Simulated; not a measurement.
# TiPdBr3: a trial structure relaxed, part 2 of 3

Aim: relax TiPdBr3 from this start, tetragonal perovskite type (P4mm, No. 99), and see where it ends.

DFT PBE, scalar-relativistic, plane waves, PAW. The steps go on from the part before.

### Step 3. A loose first relaxation

Input file input.yaml:

```yaml
crystal:
  lattice:
    - [4.6406852078, 0.0, 0.0]
    - [0.0, 4.6406852078, 0.0]
    - [0.0, 0.0, 4.6988391578]
  atoms:
    - { symbol: Ti, position: [0.0, 0.0, 0.0], spin: 2.32 }
    - { symbol: Pd, position: [0.5, 0.5, 0.515] }
    - { symbol: Br, position: [0.5, 0.5, 0.975] }
    - { symbol: Br, position: [0.0, 0.5, 0.485] }
    - { symbol: Br, position: [0.5, 0.0, 0.485] }
basis:
  ecutwfc: 420
kpoints:
  mp_grid: { grid: [4, 4, 4] }
hamiltonian:
  xc: pbe
scf:
  occupations: { method: gaussian, width: 0.1 }
  lower_state_search: "off"
output:
  forces: true
  stress: true
  eigenvalues: true
  populations: true
magnetization:
  spin_polarized: true
relax:
  adjacent_minimum: "off"
  f_tol: 0.04
  max_steps: 70
  cell: { stress_tol: 0.4 }
```

Started as:

```
dft run input.yaml --threads 1 --pin off --max-ram 2560MiB --backend cpu --events-out ev --progress --plain --runs-dir out
```

Standard output:

```text
Warning: RAYON_NUM_THREADS=1 ignored (pool sized by the plan → 1); use --threads N
Engine: dft, aarch64-unknown-linux-gnu
Pseudopotentials: kind: paw
Pseudopotential: Ti, paw, valence charge 12, recommended cutoff 420 eV (normal), Ti.paw
Pseudopotential: Pd, paw, valence charge 18, recommended cutoff 420 eV (normal), Pd.paw
Pseudopotential: Br, paw, valence charge 7, recommended cutoff 420 eV (normal), Br.paw
Functional definition: PBE
  parameter kappa = 0.804
  parameter beta = 0.06672455060314922
  exchange = pbe_x(kappa = kappa, mu = beta*pi^2/3)
  correlation = pbe_c(beta = beta)
Crystal: 5 atoms, lattice volume = 101.194 Å³
Basis set: ecut = 420 eV, 1959 PW (Γ), exchange–correlation on 64×64×64 points (8 copies of the dense FFT grid, shifted against one another)
Bands: 32, of which v1, the nominal top of the filled ones, is band 26 counted from 1 (25 counted from 0)
Symmetry: 8 space group operations
Space group: P4mm (ITA 99), of the structure as read, at distance tolerance 4.7e-5 Å
Magnetic group: BNS 99.163 (UNI 823), of the structure as read, at distance tolerance 4.7e-5 Å
k-points: 18 of 64 (time reversal used)
Non-local potential: Ti, projectors of the file, l = 0: 3, l = 1: 2, l = 2: 3, l = 3: 1
Non-local potential: Pd, projectors of the file, l = 0: 2, l = 1: 2, l = 2: 2, l = 3: 1
Non-local potential: Br, projectors of the file, l = 0: 2, l = 1: 2, l = 2: 2
PAW form: soft (Blöchl's): semilocal exchange-correlation on the pseudo side does not see the compensation charge
PAW one-centre angular grid: Ti, 590 points (default); XC on 64 Gauss nodes
PAW one-centre angular grid: Pd, 590 points (default); XC on 64 Gauss nodes
PAW one-centre angular grid: Br, 110 points (default); XC on 64 Gauss nodes
Initial density: superposition of atomic densities (chi_scale 0.1, normalization cell, long waves kept (reshape's long-wave potential 0.01 eV rms))
Starting moments: Σ|m| = 2.32 μB on 1 of 5 sites
Initial wavefunctions: pseudopotential atomic-orbital guess
Functional: x = pbe(κ = 0.804, μ = 0.2195149727645171), c = pbe(β = 0.06672455060314922)
SCF iter   1: F=—  HF=-17852.050854 eV  |F-HF|=—  |Δ(HF+E_count)|=         —  Δρ=3.27e-1 (↑2.37e-1 ↓3.27e-1)  dr2=6.87e2  dr2_m=2.94e0  M=0.214 μB ∫|m|=0.286 μB  β_m=0.30  ethr=3.10e-3  ⟨swp⟩=6.8  Hψ=4914  notcnv=0
preconditioner: auto → Kerker (q_TF=auto, 2.434 Å⁻¹)  [metal: Δε(μ)=0.013 eV  Ē_g=7.801 eV  σ=0.100 eV  W_gap=0.07  n_scr=26 (ndim 8)  ℏωp=21.8 eV  f_vac=0.000  D(μ)=3.03/eV (n_scr^D=18)]
spin=Collinear: Kerker preconditioning applied to the charge; magnetization (m = ρ↑ − ρ↓) channel mixes plain (no charge-response kernel on spin).
SCF iter   2: F=—  HF=-17834.679026 eV  |F-HF|=—  |Δ(HF+E_count)|=    1.74e1  Δρ=1.52e-1 (↑1.52e-1 ↓9.11e-2)  dr2=7.35e1  dr2_m=1.64e0  M=0.290 μB ∫|m|=0.300 μB  β_m=0.30  ethr=3.10e-3  ⟨swp⟩=5.8  Hψ=3863  notcnv=0  defer=44
SCF iter   3: F=—  HF=-17823.676270 eV  |F-HF|=—  |Δ(HF+E_count)|=    1.10e1  Δρ=1.02e-1 (↑1.02e-1 ↓5.92e-2)  dr2=3.71e1  dr2_m=6.79e-1  M=0.427 μB ∫|m|=0.446 μB  β_m=0.30  ethr=3.10e-3  ⟨swp⟩=3.8  Hψ=2855  notcnv=0  defer=45
SCF iter   4: F=—  HF=-17819.143265 eV  |F-HF|=—  |Δ(HF+E_count)|=    4.53e0  Δρ=8.82e-2 (↑8.82e-2 ↓2.92e-2)  dr2=1.43e1  dr2_m=2.43e0  M=3.331 μB ∫|m|=3.331 μB  β_m=1.00  ethr=3.10e-3  ⟨swp⟩=3.7  Hψ=2770  notcnv=0  defer=41
SCF iter   5: F=—  HF=-17819.710914 eV  |F-HF|=—  |Δ(HF+E_count)|=   5.68e-1  Δρ=5.66e-2 (↑5.66e-2 ↓3.10e-2)  dr2=1.52e1  dr2_m=2.16e-1  M=3.562 μB ∫|m|=3.683 μB  β_m=1.00  ethr=3.10e-3  ⟨swp⟩=3.2  Hψ=1710  notcnv=0  defer=17
SCF iter   6: F=—  HF=-17818.789481 eV  |F-HF|=—  |Δ(HF+E_count)|=   9.21e-1  Δρ=5.94e-2 (↑5.94e-2 ↓2.12e-2)  dr2=3.92e0  dr2_m=1.36e0  M=1.978 μB ∫|m|=2.117 μB  β_m=0.30  ethr=3.10e-3  ⟨swp⟩=3.5  Hψ=2574  notcnv=0  defer=24
SCF iter   7: F=—  HF=-17818.660866 eV  |F-HF|=—  |Δ(HF+E_count)|=   1.29e-1  Δρ=2.97e-2 (↑2.97e-2 ↓1.20e-2)  dr2=9.78e-1  dr2_m=3.59e-1  M=2.108 μB ∫|m|=2.389 μB  β_m=0.30  ethr=3.10e-3  ⟨swp⟩=2.2  Hψ=1536  notcnv=0  defer=24
SCF iter   8: F=—  HF=-17818.739970 eV  |F-HF|=—  |Δ(HF+E_count)|=   7.91e-2  Δρ=2.55e-2 (↑2.55e-2 ↓1.22e-2)  dr2=2.92e0  dr2_m=6.52e-2  M=3.031 μB ∫|m|=3.204 μB  β_m=1.00  ethr=1.92e-3  ⟨swp⟩=2.5  Hψ=1438  notcnv=0  defer=24
SCF iter   9: F=—  HF=-17818.781687 eV  |F-HF|=—  |Δ(HF+E_count)|=   4.17e-2  Δρ=3.41e-2 (↑3.41e-2 ↓1.36e-2)  dr2=1.74e0  dr2_m=4.34e-1  M=2.065 μB ∫|m|=2.293 μB  β_m=0.30  ethr=1.92e-3  ⟨swp⟩=2.4  Hψ=1570  notcnv=0  defer=23
SCF iter  10: F=—  HF=-17818.692692 eV  |F-HF|=—  |Δ(HF+E_count)|=   8.90e-2  Δρ=8.01e-3 (↑8.01e-3 ↓6.18e-3)  dr2=3.91e-2  dr2_m=4.23e-2  M=2.239 μB ∫|m|=2.688 μB  β_m=0.30  ethr=1.92e-3  ⟨swp⟩=2.2  Hψ=1435  notcnv=0  defer=22
SCF iter  11: F=—  HF=-17818.713611 eV  |F-HF|=—  |Δ(HF+E_count)|=   2.09e-2  Δρ=1.01e-2 (↑1.01e-2 ↓4.84e-3)  dr2=1.64e-1  dr2_m=3.96e-2  M=2.188 μB ∫|m|=2.603 μB  β_m=0.30  ethr=7.67e-5  ⟨swp⟩=1.7  Hψ=1339  notcnv=0  defer=24
Mixer restart at iter 11: flushing history
spin-set hold released at iteration 11 (site moments contracting): the magnetisation degrees of freedom join the quasi-Newton model from the next iteration; the mixer history was flushed
SCF iter  12: F=—  HF=-17818.722300 eV  |F-HF|=—  |Δ(HF+E_count)|=   8.69e-3  Δρ=9.50e-3 (↑9.50e-3 ↓2.56e-3)  dr2=2.65e-1  dr2_m=1.19e-2  M=2.420 μB ∫|m|=2.928 μB  β_m=0.23  ethr=7.67e-5  ⟨swp⟩=2.3  Hψ=1813  notcnv=0  defer=24
SCF iter  13: F=—  HF=-17818.715430 eV  |F-HF|=—  |Δ(HF+E_count)|=   6.87e-3  Δρ=4.41e-3 (↑4.41e-3 ↓2.98e-3)  dr2=1.56e-2  dr2_m=1.02e-2  M=2.225 μB ∫|m|=2.722 μB  β_m=0.06  ethr=7.67e-5  ⟨swp⟩=1.9  Hψ=1401  notcnv=0  defer=22
SCF iter  14: F=—  HF=-17818.718063 eV  |F-HF|=—  |Δ(HF+E_count)|=   2.63e-3  Δρ=3.18e-3 (↑3.18e-3 ↓2.21e-3)  dr2=2.39e-3  dr2_m=5.03e-3  M=2.243 μB ∫|m|=2.774 μB  β_m=0.14  ethr=3.05e-5  ⟨swp⟩=1.2  Hψ=1183  notcnv=0  defer=22
SCF iter  15: F=—  HF=-17818.723799 eV  |F-HF|=—  |Δ(HF+E_count)|=   5.74e-3  Δρ=3.23e-3 (↑3.23e-3 ↓1.33e-3)  dr2=5.92e-3  dr2_m=3.05e-3  M=2.242 μB ∫|m|=2.802 μB  β_m=0.54  ethr=4.68e-6  ⟨swp⟩=2.0  Hψ=1559  notcnv=0  defer=22
SCF iter  16: F=—  HF=-17818.739214 eV  |F-HF|=—  |Δ(HF+E_count)|=   1.54e-2  Δρ=4.06e-3 (↑4.06e-3 ↓1.06e-3)  dr2=2.02e-2  dr2_m=3.75e-3  M=2.200 μB ∫|m|=2.712 μB  β_m=0.47  ethr=4.68e-6  ⟨swp⟩=2.1  Hψ=2141  notcnv=0  defer=22
SCF iter  17: F=—  HF=-17818.752017 eV  |F-HF|=—  |Δ(HF+E_count)|=   1.28e-2  Δρ=5.57e-3 (↑5.57e-3 ↓1.61e-3)  dr2=4.95e-2  dr2_m=7.36e-3  M=2.201 μB ∫|m|=2.636 μB  β_m=0.34  ethr=4.68e-6  ⟨swp⟩=2.0  Hψ=2175  notcnv=0  defer=22  recentre
SCF iter  18: F=—  HF=-17818.749250 eV  |F-HF|=—  |Δ(HF+E_count)|=   2.77e-3  Δρ=4.49e-3 (↑4.49e-3 ↓1.14e-3)  dr2=1.91e-2  dr2_m=4.64e-3  M=2.206 μB ∫|m|=2.689 μB  β_m=0.54  ethr=4.68e-6  ⟨swp⟩=2.0  Hψ=1465  notcnv=0  defer=22
SCF iter  19: F=—  HF=-17818.771313 eV  |F-HF|=—  |Δ(HF+E_count)|=   2.21e-2  Δρ=2.82e-3 (↑2.82e-3 ↓7.42e-4)  dr2=1.05e-2  dr2_m=1.69e-3  M=2.214 μB ∫|m|=2.653 μB  β_m=0.99  ethr=4.68e-6  ⟨swp⟩=2.1  Hψ=2195  notcnv=0  defer=22
SCF iter  20: F=—  HF=-17818.774178 eV  |F-HF|=—  |Δ(HF+E_count)|=   2.86e-3  Δρ=2.79e-3 (↑2.79e-3 ↓2.43e-4)  dr2=1.07e-2  dr2_m=1.78e-3  M=2.207 μB ∫|m|=2.603 μB  β_m=0.83  ethr=4.68e-6  ⟨swp⟩=2.0  Hψ=2292  notcnv=0  defer=22
SCF iter  21: F=—  HF=-17818.774304 eV  |F-HF|=—  |Δ(HF+E_count)|=   1.26e-4  Δρ=1.95e-3 (↑1.95e-3 ↓2.77e-4)  dr2=5.00e-3  dr2_m=8.56e-4  M=2.214 μB ∫|m|=2.614 μB  β_m=0.62  ethr=4.68e-6  ⟨swp⟩=1.6  Hψ=1215  notcnv=0  defer=24
SCF iter  22: F=—  HF=-17818.774175 eV  |F-HF|=—  |Δ(HF+E_count)|=   1.29e-4  Δρ=1.83e-3 (↑1.83e-3 ↓1.39e-4)  dr2=2.14e-3  dr2_m=7.96e-4  M=2.230 μB ∫|m|=2.689 μB  β_m=0.87  ethr=4.68e-6  ⟨swp⟩=2.0  Hψ=2098  notcnv=0  defer=24
SCF iter  23: F=—  HF=-17818.774356 eV  |F-HF|=—  |Δ(HF+E_count)|=   1.81e-4  Δρ=1.56e-3 (↑1.56e-3 ↓7.16e-5)  dr2=1.35e-3  dr2_m=5.64e-4  M=2.227 μB ∫|m|=2.687 μB  β_m=0.34  ethr=4.20e-6  ⟨swp⟩=1.0  Hψ=1126  notcnv=0  defer=24
SCF iter  24: F=—  HF=-17818.775308 eV  |F-HF|=—  |Δ(HF+E_count)|=   9.52e-4  Δρ=7.67e-4 (↑7.67e-4 ↓6.20e-5)  dr2=2.89e-4  dr2_m=1.38e-4  M=2.224 μB ∫|m|=2.674 μB  β_m=0.49  ethr=2.65e-6  ⟨swp⟩=2.0  Hψ=1555  notcnv=0  defer=24
SCF iter  25: F=—  HF=-17818.775506 eV  |F-HF|=—  |Δ(HF+E_count)|=   1.97e-4  Δρ=5.18e-4 (↑5.18e-4 ↓1.81e-5)  dr2=1.60e-4  dr2_m=6.28e-5  M=2.221 μB ∫|m|=2.651 μB  β_m=0.74  ethr=5.67e-7  ⟨swp⟩=2.0  Hψ=2033  notcnv=0  defer=24
SCF iter  26: F=—  HF=-17818.775621 eV  |F-HF|=—  |Δ(HF+E_count)|=   1.16e-4  Δρ=1.71e-4 (↑1.71e-4 ↓1.12e-5)  dr2=1.40e-5  dr2_m=6.85e-6  M=2.222 μB ∫|m|=2.658 μB  β_m=0.87  ethr=3.13e-7  ⟨swp⟩=2.0  Hψ=1593  notcnv=0  defer=24
SCF iter  27: F=—  HF=-17818.775494 eV  |F-HF|=—  |Δ(HF+E_count)|=   1.28e-4  Δρ=4.38e-5 (↑4.38e-5 ↓5.68e-6)  dr2=1.15e-6  dr2_m=4.65e-7  M=2.222 μB ∫|m|=2.660 μB  β_m=0.94  ethr=2.74e-8  ⟨swp⟩=2.1  Hψ=1967  notcnv=0  defer=26
iter 28 did not close the SCF: its close was put off for a magnetic moment that had not settled (scf_convergence_deferred on its scf_iter line)
SCF iter  28: F=-17818.775495 eV  HF=-17818.775495 eV  |F-HF|=1.31e-9  |Δ(HF+E_count)|=   9.05e-7  Δρ=7.84e-6 (↑7.84e-6 ↓1.28e-6)  dr2=3.43e-8  dr2_m=1.55e-8  M=2.223 μB ∫|m|=2.660 μB  β_m=0.97  ethr=1.96e-10  ⟨swp⟩=8.0  Hψ=5640  notcnv=0
iter 29 did not close the SCF: its close was put off until two iterations running show no level that it waits for move by more than its bar (scf_convergence_deferred on its scf_iter line)
SCF iter  29: F=-17818.775495 eV  HF=-17818.775495 eV  |F-HF|=1.93e-8  |Δ(HF+E_count)|=   3.31e-8  Δρ=3.06e-6 (↑3.06e-6 ↓5.51e-7)  dr2=2.17e-8  dr2_m=1.92e-9  M=2.223 μB ∫|m|=2.660 μB  β_m=0.93  ethr=6.73e-11  ⟨swp⟩=1.7  Hψ=3349  notcnv=0
SCF iter  30: F=-17818.775495 eV  HF=-17818.775495 eV  |F-HF|=2.00e-9  |Δ(HF+E_count)|=  6.33e-10  Δρ=1.04e-6 (↑1.04e-6 ↓4.13e-7)  dr2=2.57e-9  dr2_m=1.57e-10  M=2.223 μB ∫|m|=2.660 μB  ethr=4.25e-11  ⟨swp⟩=1.7  Hψ=2772  notcnv=0
SCF 1 converged in 30 iterations: F = -17818.775495 eV  dr2 = 2.57e-9
relax step   1: F+E_penalty+E_count = -17818.77549459 eV  Δ(F+E_penalty+E_count) = +0.000e0 eV  max|allowed force component| = 5.226e0 eV/Å  Δτ_max = 0.0000 Å  P = +29.385 GPa  Ω = 101.194 Å³  (30 SCF iters, dr2 threshold 1.00e-7 eV, accepted)
[... from here on, the SCF cycles and remarks between the steps are left out ...]
relax step   2: F+E_penalty+E_count = -17820.93598091 eV  Δ(F+E_penalty+E_count) = -2.160e0 eV  max|allowed force component| = 7.826e-1 eV/Å  Δτ_max = 0.0852 Å  P = +10.783 GPa  Ω = 116.571 Å³  energy of the carried Pulay correction = -3.511e-3 eV  (14 SCF iters, dr2 threshold 5.00e-7 eV, accepted)
relax step   3: F+E_penalty+E_count = -17821.48339998 eV  Δ(F+E_penalty+E_count) = -5.474e-1 eV  max|allowed force component| = 4.732e-1 eV/Å  Δτ_max = 0.0915 Å  P = +3.189 GPa  Ω = 129.082 Å³  energy of the carried Pulay correction = -6.025e-3 eV  (12 SCF iters, dr2 threshold 5.00e-7 eV, accepted)
relax step   4: F+E_penalty+E_count = -17821.66773392 eV  Δ(F+E_penalty+E_count) = -1.843e-1 eV  max|allowed force component| = 6.639e-1 eV/Å  Δτ_max = 0.1299 Å  P = +0.247 GPa  Ω = 136.243 Å³  energy of the carried Pulay correction = -7.347e-3 eV  (12 SCF iters, dr2 threshold 5.00e-7 eV, accepted)
relax step   5: F+E_penalty+E_count = -17821.90643071 eV  Δ(F+E_penalty+E_count) = -2.387e-1 eV  max|allowed force component| = 9.016e-1 eV/Å  Δτ_max = 0.1953 Å  P = -0.328 GPa  Ω = 138.870 Å³  energy of the carried Pulay correction = -7.812e-3 eV  (13 SCF iters, dr2 threshold 5.00e-7 eV, accepted)
relax step   6: F+E_penalty+E_count = -17822.14889913 eV  Δ(F+E_penalty+E_count) = -2.425e-1 eV  max|allowed force component| = 8.139e-1 eV/Å  Δτ_max = 0.1952 Å  P = -0.223 GPa  Ω = 140.340 Å³  energy of the carried Pulay correction = -8.069e-3 eV  (12 SCF iters, dr2 threshold 5.00e-7 eV, accepted)
relax step   7: F+E_penalty+E_count = -17822.74437698 eV  Δ(F+E_penalty+E_count) = -5.955e-1 eV  max|allowed force component| = 9.337e-1 eV/Å  Δτ_max = 0.1950 Å  P = -0.461 GPa  Ω = 140.952 Å³  energy of the carried Pulay correction = -8.175e-3 eV  (14 SCF iters, dr2 threshold 5.00e-7 eV, accepted)
relax step   8: F+E_penalty+E_count = -17822.92064906 eV  Δ(F+E_penalty+E_count) = -1.763e-1 eV  max|allowed force component| = 2.915e-1 eV/Å  Δτ_max = 0.1950 Å  P = +0.373 GPa  Ω = 141.289 Å³  energy of the carried Pulay correction = -8.233e-3 eV  (11 SCF iters, dr2 threshold 5.00e-7 eV, accepted)
relax step   9: F+E_penalty+E_count = -17822.96470779 eV  Δ(F+E_penalty+E_count) = -4.406e-2 eV  max|allowed force component| = 9.815e-2 eV/Å  Δτ_max = 0.1587 Å  P = -0.917 GPa  Ω = 146.616 Å³  energy of the carried Pulay correction = -9.129e-3 eV  (16 SCF iters, dr2 threshold 5.00e-7 eV, accepted)
relax step  10: F+E_penalty+E_count = -17822.96692111 eV  Δ(F+E_penalty+E_count) = -2.213e-3 eV  max|allowed force component| = 1.293e-1 eV/Å  Δτ_max = 0.0627 Å  P = +1.035 GPa  Ω = 142.262 Å³  energy of the carried Pulay correction = -8.399e-3 eV  (11 SCF iters, dr2 threshold 5.00e-7 eV, accepted)
relax step  11: F+E_penalty+E_count = -17822.97740328 eV  Δ(F+E_penalty+E_count) = -1.048e-2 eV  max|allowed force component| = 1.452e-2 eV/Å  Δτ_max = 0.0371 Å  P = -0.086 GPa  Ω = 144.677 Å³  energy of the carried Pulay correction = -8.807e-3 eV  (9 SCF iters, dr2 threshold 5.00e-7 eV, accepted)
relax step  12: F+E_penalty+E_count = -17823.04805363 eV  Δ(F+E_penalty+E_count) = -7.065e-2 eV  max|allowed force component| = 1.395e-2 eV/Å  Δτ_max = 0.0000 Å  P = +0.928 GPa  Ω = 144.677 Å³  stress off target by 1.11e0 GPa  SCF on the basis re-selected at this cell (its energy is not comparable with the rows above)  (9 SCF iters)
relax step  13: F+E_penalty+E_count = -17823.06091699 eV  Δ(F+E_penalty+E_count) = -1.286e-2 eV  max|allowed force component| = 1.156e-2 eV/Å  Δτ_max = 0.0340 Å  P = +0.068 GPa  Ω = 149.094 Å³  energy of the carried Pulay correction = -6.124e-4 eV  (14 SCF iters, dr2 threshold 5.00e-7 eV, accepted)
relax step  14: F+E_penalty+E_count = -17823.06137539 eV  Δ(F+E_penalty+E_count) = -4.584e-4 eV  max|allowed force component| = 1.164e-2 eV/Å  Δτ_max = 0.0000 Å  P = +0.058 GPa  Ω = 149.094 Å³  stress off target by 1.16e-1 GPa  SCF on the basis re-selected at this cell (its energy is not comparable with the rows above)  (6 SCF iters)
basis re-selected at this cell: Δ(F+E_penalty+E_count) = -4.584e-4 eV, ΔP = -0.011 GPa vs the last step (what re-selecting the basis moved, of the pressure what is left beyond the Pulay correction that the steps carried, after the strain that the cell walked since its last selection, with what the two solves' SCF thresholds leave and, on support functions, any second-order correction that the steps lacked; it is no measure of the basis error at this ecutwfc). The dense FFT grid was sized anew with the basis: this SCF ran on 36×36×40 points, the steps before it on 36×36×36, so part of this shift can come from that change (see relax.cell in the input reference). This SCF's stress stands 1.16e-1 GPa from its target on what of the cell is left free (relax.cell.stress_tol is 4.00e-1 GPa) and its largest allowed force component is 1.16e-2 eV/Å (relax.f_tol is 4.00e-2 eV/Å): within both
SCF converged after 6 iterations
Magnetization: 2.0849 μB (26.5424 up, 24.4576 down)
Absolute magnetization: 2.2845 μB (∫|ρ↑−ρ↓|, with the PAW one-centre terms)
Spin contamination: 0.0808 ħ² per cell (⟨S²⟩ above its minimum at these occupations)
Per-site moments (μB) at R_I (Å): [(1.7275987901228522, 1.1334021866775479), (-0.02334911103173728, 1.0780425450392241), (-0.012154795428294885, 1.122185966476655), (-0.02194115550883864, 1.0780425450392241), (-0.021941155508838406, 1.0780425450392241)]
Free energy (F): -17823.061375 eV
Harris-Foulkes:  -17823.061375 eV  (|F-HF|=2.07e-7)
Internal energy: -17823.035766 eV  (E = F + TS)
E sigma→0 (E₀):  -17823.048571 eV
Entropy (-TS):   -0.025610 eV (-5.122 meV/atom)
Fermi energy:    5.835321 eV
--- Per-component energies (eV) ---
  E_band       = -670.603300
  E_kinetic    = 1184.329576
  E_local      = -5970.855190  (includes V_loc(G=0)·N_el)
  E_nonlocal   = 445.368263
  E_hartree    = 2425.486333
  E_xc         = -1055.279206
  E_vxc        = -638.581828  (∫ρ·V_xc dr)
  E_paw        = -11542.910356  (= ΣΔE_a)
  E_vpaw       = -541.837252  (= ΣTr[D̂ρ^β])
  E_aug_tail   = 0.000313  (compensation charges beyond the density's cutoff)
  E_ewald      = -3309.175500
  E_smearing   = -0.025610  (= −TS)
  E_closure    = 0.000000  (closes the sum)
  Σ components = -17823.061375   (vs F -17823.061375, Δ=0.00e0)
--- Forces (eV/Å), atoms counted from 1 ---
  atom   1  Ti     0.00000000     0.00000000    -0.01165251
  atom   2  Pd    -0.00000000    -0.00000000    -0.00688717
  atom   3  Br     0.00000000    -0.00000000    -0.00461420
  atom   4  Br     0.00000000     0.00000000     0.01154405
  atom   5  Br    -0.00000000    -0.00000000     0.01154405
  max |Σ_I F_I| component: 6.58e-5 eV/Å
--- Stress (GPa, compression-positive) ---
        0.116325      -0.000000      -0.000000
       -0.000000       0.116325      -0.000000
       -0.000000      -0.000000      -0.059080
  P = ⅓ Tr σ = 0.0579 GPa (0.579 kbar)
--- Band table (eV; the first three rows and the last of 36) ---
  k-point 0 ↑: bands = ["-77.9616", "-52.3753", "-43.7787", "-43.7787", "-43.6787", "-28.7465", "-28.6589", "-28.6589", "-10.7991", "-10.2581", "-8.6429", "0.1183", "0.1183", "0.8428", "1.9680", "1.9680", "2.1138", "3.1763", "3.3705", "3.6148", "3.6148", "3.7606", "3.7606", "3.8253", "3.9797", "5.1577", "5.3309", "6.3050", "6.3050", "6.6765", "6.8233", "7.6874"]
[... 3 lines left out ...]
--- Relaxed structure (12 steps of the walk, 12 accepted, 2 SCFs on fresh bases) ---
  F+E_penalty+E_count = -17823.06137539 eV   max|allowed force component| = 1.164e-2 eV/Å   (the final SCF, on the basis selected at the relaxed cell)
  cell:  # Å, volume = 149.0939 Å³
    - [5.224098342465288, 9.589758420681989e-33, 1.952236925634128e-16]
    - [3.4523130314455156e-33, 5.224098342465288, 3.3276461719766496e-32]
    - [1.9767010475208401e-16, 3.369345998712918e-32, 5.463073993830349]
  atoms:
    - { symbol: Ti, position: [5.141090819398696e-17, 9.50372493534762e-34, 0.2613355718431688] }
    - { symbol: Pd, position: [0.5, 0.5, 0.43296601748839575] }
    - { symbol: Br, position: [0.49999999999999994, 0.5, 0.9309367260847828] }
    - { symbol: Br, position: [-1.3302292851184722e-17, 0.5, 0.4173808422918261] }
    - { symbol: Br, position: [0.5, 1.2823803515381729e-33, 0.4173808422918261] }
--- Löwdin populations: 5 sites ---
  site symbol       q [e]    m [muB]
     0     Ti     11.1699     2.1721
     1     Pd     17.2648    -0.0290
     2     Br      7.6022    -0.0170
     3     Br      7.3256    -0.0338
     4     Br      7.3256    -0.0338
  spilling = 0.006116 (of n_electrons = 51.000000)
```

Wall time 3.3 min (1 thread of Arm Neoverse V2, shared host); peak memory 0.45 GiB.

The steps of the relaxation:

```
step  E - E(step 1) (eV/cell)  largest force component (eV/Å)  pressure (GPa)  volume (Å³)
   1                   0.0000                          5.2262           29.38       101.19
   2                  -2.1605                          0.7826           10.78       116.57
   3                  -2.7079                          0.4732            3.19       129.08
   4                  -2.8922                          0.6639            0.25       136.24
   5                  -3.1309                          0.9016           -0.33       138.87
   6                  -3.3734                          0.8139           -0.22       140.34
   7                  -3.9689                          0.9337           -0.46       140.95
   8                  -4.1452                          0.2915            0.37       141.29
   9                  -4.1892                          0.0982           -0.92       146.62
  10                  -4.1914                          0.1293            1.03       142.26
  11                  -4.2019                          0.0145           -0.09       144.68
  12                  -4.2726                          0.0140            0.93       144.68
  13                  -4.2854                          0.0116            0.07       149.09
  14                  -4.2859                          0.0116            0.06       149.09
```

Step 1 is the start. Steps 12, 14 each repeat the geometry before them on a plane-wave basis chosen anew, so the energy can jump there without any move.

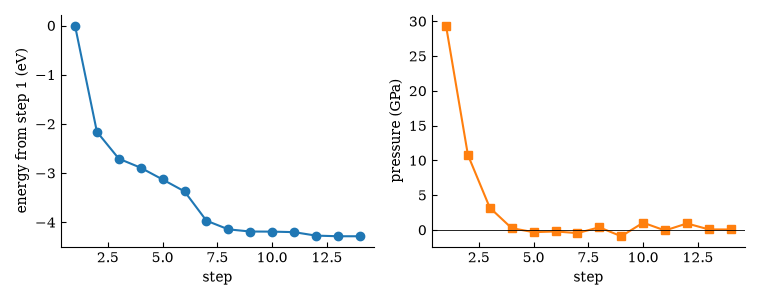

Energy and pressure along the relaxation.

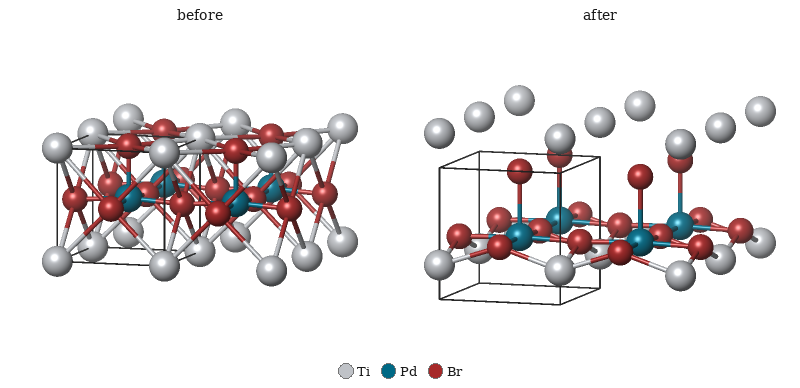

Before and after, at one scale.

|  | before | after | change |
| --- | --- | --- | --- |
| a (Å) | 4.641 | 5.224 | +12.6 % |
| b (Å) | 4.641 | 5.224 | +12.6 % |
| c (Å) | 4.699 | 5.463 | +16.3 % |
| volume (Å³/atom) | 20.24 | 29.82 | +47.3 % |
| shortest distance (Å) | 2.161 | 2.613 | +20.9 % |
| space group (0.01 Å) | P4mm | P4mm | same |

Forces and stress were held to the start's 8 operations: a distortion of lower symmetry was not tested.

By site:

| atom | moment in the atom's sphere (μB) | Löwdin electrons |
| --- | --- | --- |
| Ti1 | 1.73 | 11.17 |
| Pd2 | -0.02 | 17.26 |
| Br3 | -0.01 | 7.60 |
| Br4 | -0.02 | 7.33 |
| Br5 | -0.02 | 7.33 |

The Löwdin counts miss 0.31 of the 51 electrons, which the atomic orbitals do not span, so they are no charges.

(Part 2 of 3 ends here.)
